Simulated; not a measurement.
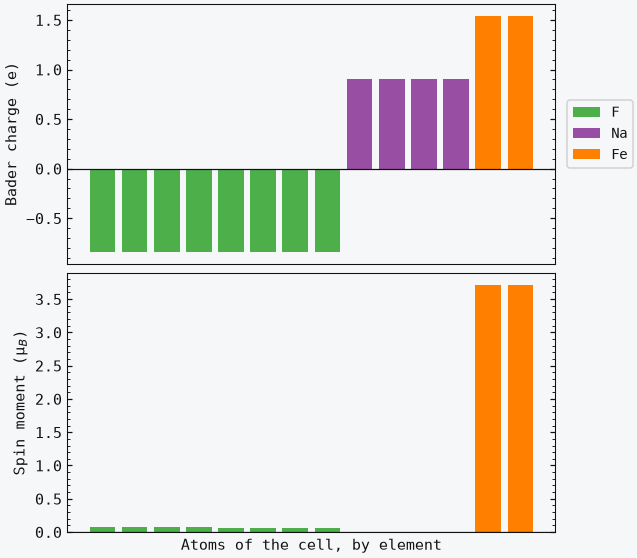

Bader charges of the atoms (positive: electrons lost), with their spin moments below.

System: Na$_{2}$FeF$_{4}$, space group P2_1/c, 14 atoms in the cell, a structure borrowed from another compound.

```yaml
crystal:
  lattice:
    - [3.34967, 0.00000, 0.00000]
    - [0.00000, 9.55377, 0.00000]
    - [-0.28181, 0.00000, 5.66082]
  atoms:
    - { symbol: Fe, position: [0.00000, 0.00000, 0.00000] }
    - { symbol: Fe, position: [0.00000, 0.50000, 0.50000] }
    - { symbol: Na, position: [0.51280, 0.18260, 0.42720] }
    - { symbol: Na, position: [0.48720, 0.68260, 0.07280] }
    - { symbol: Na, position: [0.48720, 0.81740, 0.57280] }
    - { symbol: Na, position: [0.51280, 0.31740, 0.92720] }
    - { symbol: F, position: [0.56270, 0.45070, 0.26190] }
    - { symbol: F, position: [0.43730, 0.95070, 0.23810] }
    - { symbol: F, position: [0.43730, 0.54930, 0.73810] }
    - { symbol: F, position: [0.56270, 0.04930, 0.76190] }
    - { symbol: F, position: [0.00610, 0.19220, 0.13670] }
    - { symbol: F, position: [0.99390, 0.69220, 0.36330] }
    - { symbol: F, position: [0.99390, 0.80780, 0.86330] }
    - { symbol: F, position: [0.00610, 0.30780, 0.63670] }
```

DFT with r2SCAN, PAW plane waves, spin-polarised, 5×2×3 k mesh.

What are the charges by element?

Answer. The Bader charges are Fe +1.54 e, Na +0.91 e and F −0.84 e. Summed over the cell, Na gives up most (3.6 e) and F takes most (6.7 e).

Which atoms carry the moments, and how are they ordered?

Answer. The largest moments sit on Fe, up to 3.7 μB, all parallel; the cell's net moment is 8.0 μB.

The structure was built from a prototype or by substitution, so it need not be a known phase.

The run behind this (14 atoms in its input) took 2.3 min of wall time on 2 threads (processor not recorded). The program was a development build.
